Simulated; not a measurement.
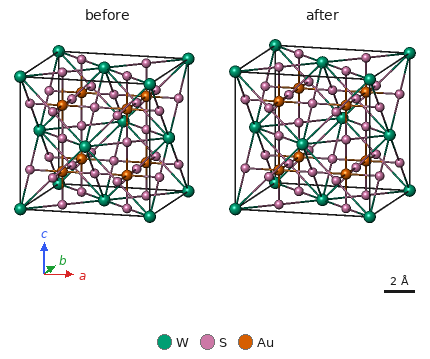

The structure of crystalline WAu2S6 (a generated structure, set up in Fm-3m) (coarse preliminary run) before (left) and after (right) a relaxation, at one scale.

Style: ball-and-stick. Shown: the conventional cell (4 times the calculation's cell), slightly off an axis. Lengths and directions refer to the drawn axes.

All numbers below come from an electronic-structure code, DFT PBE, scalar-relativistic, plane waves, PAW.

Input
```yaml
crystal:
  lattice:
    - [0.0, 4.57687023, 4.57687023]
    - [4.57687023, 0.0, 4.57687023]
    - [4.57687023, 4.57687023, 0.0]
  atoms:
    - { symbol: W, position: [0.0, 0.0, 0.0] }
    - { symbol: S, position: [0.5, 0.0, 0.0] }
    - { symbol: S, position: [0.0, 0.5, 0.5] }
    - { symbol: S, position: [0.0, 0.5, 0.0] }
    - { symbol: S, position: [0.5, 0.0, 0.5] }
    - { symbol: S, position: [0.0, 0.0, 0.5] }
    - { symbol: S, position: [0.5, 0.5, 0.0] }
    - { symbol: Au, position: [0.75, 0.75, 0.75] }
    - { symbol: Au, position: [0.25, 0.25, 0.25] }
basis:
  ecutwfc: 420
kpoints:
  mp_grid: { grid: [4, 4, 4] }
hamiltonian:
  xc: pbe
scf:
  occupations: { method: gaussian, width: 0.1 }
  lower_state_search: "off"
output:
  forces: true
  stress: true
  eigenvalues: true
relax:
  adjacent_minimum: "off"
  f_tol: 0.04
  max_steps: 70
  cell: { stress_tol: 0.4 }
```

Launched with:
```bash
dft run input.yaml --threads 1 --pin off --max-ram 2048MiB --backend cpu --events-out ev --progress --plain --runs-dir out
```

Summarise the run.

Over 1 accepted move (2 points after the start) the energy falls by 0.731 eV per cell of the calculation. All forces vanish by symmetry, so only the cell relaxes. The pressure goes from 11.19 to 0.29 GPa. At 1 point the geometry stayed and the basis and grid were re-selected for the new cell (energy shift of 2.8 meV per cell of the calculation at most each time). No atom moves by more than 0.005 Å relative to the cell. Cell: a = b = c 9.154 → 9.500 Å (+3.8 %). Volume +11.8 %. Among the contacts that change: W1–S2 3.236 → 3.359 Å, S2–Au8 2.288 → 2.375 Å. The space group stays Fm-3m (No. 225).

Cost: the PBE cell relaxation behind this (9 atoms in its input) took 18 s (wall time) on one thread of Intel Xeon Platinum 8259CL (Skylake/Cascade Lake), with a peak memory of 0.63 GiB. The host was shared, so the time is rough. The program was a development build.
